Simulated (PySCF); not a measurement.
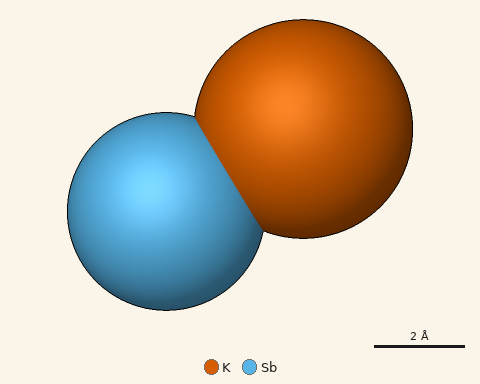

A diatomic species, drawn at its CCSD/def2-SVPD (UHF) bond length. Charge −1, quartet. Singly occupied orbitals: π↑↑ σ↑. Program: PySCF 2.14.0; K def2-SVPD, Sb def2-SVPD with ECP28; scalar-relativistic core potentials.

Give the equilibrium distance, the harmonic wavenumber and the dissociation energy to ground-configuration atoms with CCSD/def2-SVPD (UHF); SCS-MP2/def2-SVPD (UHF).

The species is KSb(-).

| level | r_e (Å) | ω_e (cm⁻¹) | D_e (eV) |
| --- | --- | --- | --- |
| CCSD/def2-SVPD (UHF) | 3.577 | 111 | 1.40 |
| SCS-MP2/def2-SVPD (UHF) | 3.579 | 111 | 1.38 |
